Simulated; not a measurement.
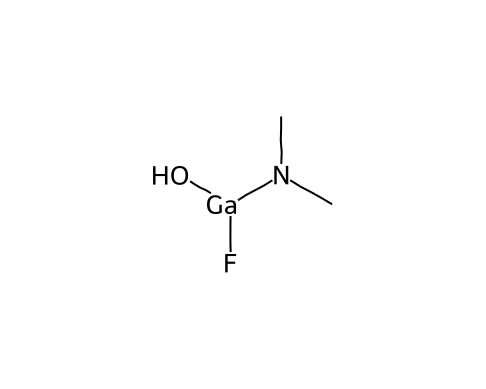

Simulated data, not a measurement (program: the program).

Give its SMILES.

Answer. C[N](C)[Ga]([OH])[F]

What is the molecular formula?

Answer. C2H7FGaNO.

An optimisation with PBE0-D4/def2-TZVP gave a structure of which point group?

Answer. Cs. Other conformers may differ.

Cost: the PBE0-D4/def2-TZVP relaxation behind this (13 atoms in its input) took 27 s of wall time on one NVIDIA H100 GPU, with 2 threads of AMD EPYC 7R13. The host and GPU were shared with other jobs. The program was a development build.
